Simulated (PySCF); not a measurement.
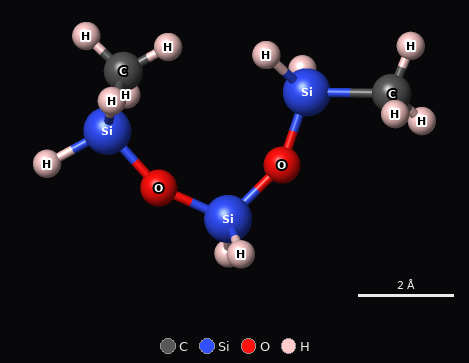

Figure 1. The structure (ball-and-stick view, seen at a tilt).

**NMR shielding calculation, with input and output: C2H12O2Si3**

- system: C2H12O2Si3, SMILES C[SiH2]O[SiH2]O[SiH2]C
- method: GIAO revPBE/pcSseg-1 NMR shielding, non-relativistic, gas phase (PySCF 2.14.0)

The geometry comes from this level: GFN2-xTB. It belongs to a series of runs on one base structure; here: revPBE/pcSseg-1; grid level 1. Figures and captions count atoms from 1; the log counts them from 0 in places.

**What the program printed**
```
final grid: 69624 points
cycle   1  E = -1101.8889829321  dE =  5.989e-01  |g| = 1.315e+00  |ddm| = 3.984e+00
cycle   2  E = -1100.7698185673  dE =  1.119e+00  |g| = 2.653e+00  |ddm| = 3.854e+00
cycle   3  E = -1102.1881354316  dE = -1.418e+00  |g| = 3.045e-01  |ddm| = 3.279e+00
cycle   4  E = -1102.2053290782  dE = -1.719e-02  |g| = 1.450e-01  |ddm| = 3.961e-01
cycle   5  E = -1102.2104436507  dE = -5.115e-03  |g| = 2.448e-02  |ddm| = 1.351e-01
cycle   6  E = -1102.2106198239  dE = -1.762e-04  |g| = 4.947e-03  |ddm| = 3.804e-02
cycle   7  E = -1102.2106252594  dE = -5.436e-06  |g| = 9.898e-04  |ddm| = 6.135e-03
cycle   8  E = -1102.2106254004  dE = -1.410e-07  |g| = 7.615e-04  |ddm| = 1.426e-03
cycle   9  E = -1102.2106255013  dE = -1.009e-07  |g| = 8.698e-05  |ddm| = 5.920e-04
cycle  10  E = -1102.2106255032  dE = -1.907e-09  |g| = 2.749e-05  |ddm| = 1.305e-04
cycle  11  E = -1102.2106255034  dE = -1.733e-10  |g| = 1.115e-05  |ddm| = 3.783e-05
converged SCF energy = -1102.2106255034

GIAO shielding tensors (ppm)
atom      isotropic    diamagn.    paramagn.     s11        s22        s33       span
  0 C      182.125     256.494     -74.369    169.523    186.121    190.731     21.208
  1 Si     363.444     881.509    -518.065    312.959    365.249    412.123     99.164
  2 O      264.936     401.665    -136.730    216.977    243.164    334.665    117.688
  3 Si     391.297     882.819    -491.522    389.003    391.450    393.437      4.434
  4 O      267.635     402.696    -135.061    224.814    233.920    344.171    119.358
  5 Si     365.596     883.444    -517.847    313.504    370.191    413.095     99.591
  6 C      182.777     252.514     -69.737    170.112    186.247    191.972     21.861
  7 H       30.937      36.418      -5.481     26.551     29.386     36.875     10.324
  8 H       31.175      33.115      -1.939     27.826     29.032     36.668      8.843
  9 H       31.790      29.225       2.564     27.937     28.273     39.159     11.221
 10 H       26.363      28.274      -1.911     22.453     24.974     31.661      9.208
 11 H       26.237      30.760      -4.522     23.027     24.776     30.908      7.881
 12 H       26.568      30.960      -4.392     22.938     24.505     32.261      9.323
 13 H       26.570      30.264      -3.694     22.651     24.679     32.380      9.729
 14 H       26.228      34.009      -7.780     22.219     26.710     29.756      7.537
 15 H       26.314      32.849      -6.534     22.568     25.892     30.483      7.915
 16 H       31.150      29.826       1.324     27.383     28.900     37.166      9.783
 17 H       31.921      28.814       3.106     28.150     28.535     39.077     10.926
 18 H       31.192      30.778       0.414     27.351     29.205     37.021      9.670
```

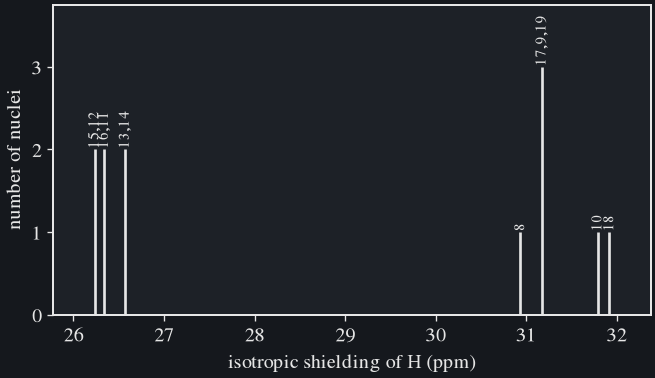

Figure 2. Isotropic shieldings of the hydrogen nuclei in this fixed geometry, labelled by atom number; shielding grows to the right, so chemical shift grows to the left. The least shielded is H15 (26.2 ppm), the most shielded H18 (31.9 ppm).

This output came from the following input.

**Input file**
```
{"job": {"kind": "nmr", "xc": "revPBE", "basis": "pcSseg-1", "pop": false, "grid": 1}, "charge": 0, "multiplicity": 1}
C     -2.480339     1.074122     0.602563
Si    -2.510381    -0.814964     0.445721
O     -1.418963    -1.325554    -0.643683
Si     0.002432    -1.328724    -1.408317
O      1.066005    -0.357035    -0.675370
Si     1.539671     0.639051     0.513990
C      3.416311     0.447894     0.688216
H     -1.538666     1.418036     1.023606
H     -2.596594     1.551660    -0.367055
H     -3.281296     1.431227     1.243009
H     -3.778553    -1.300526    -0.103961
H     -2.179369    -1.454280     1.722407
H     -0.216056    -0.777930    -2.737631
H      0.523891    -2.684520    -1.311584
H      0.852358     0.264542     1.754859
H      1.167417     1.995762     0.097502
H      3.932710     0.724916    -0.226783
H      3.795333     1.082126     1.483736
H      3.694286    -0.576554     0.921643
```

The first line tells a small driver script what to run in PySCF; the rest is the geometry in Å.

Run as:
```bash
OMP_NUM_THREADS=1 python <driver script> task.json out
```

**Results in brief**

```tsv
quantity	value
outcome	converged
total energy	−1102.210626 hartree
HOMO	−6.74 eV
LUMO	−0.03 eV
dipole moment	1.16 D
isotropic shielding, C	182.1 to 182.8 ppm
isotropic shielding, Si	363.4 to 391.3 ppm
isotropic shielding, O	264.9 to 267.6 ppm
isotropic shielding, H	26.2 to 31.9 ppm
hardware	1 CPU thread, shared host
wall time	41 s
peak memory	0.78 GiB
```

Settings chosen away from the usual ones: revPBE/pcSseg-1; grid level 1.

Hardware: one thread of Intel Xeon Platinum 8259CL. The machine was shared with other jobs.
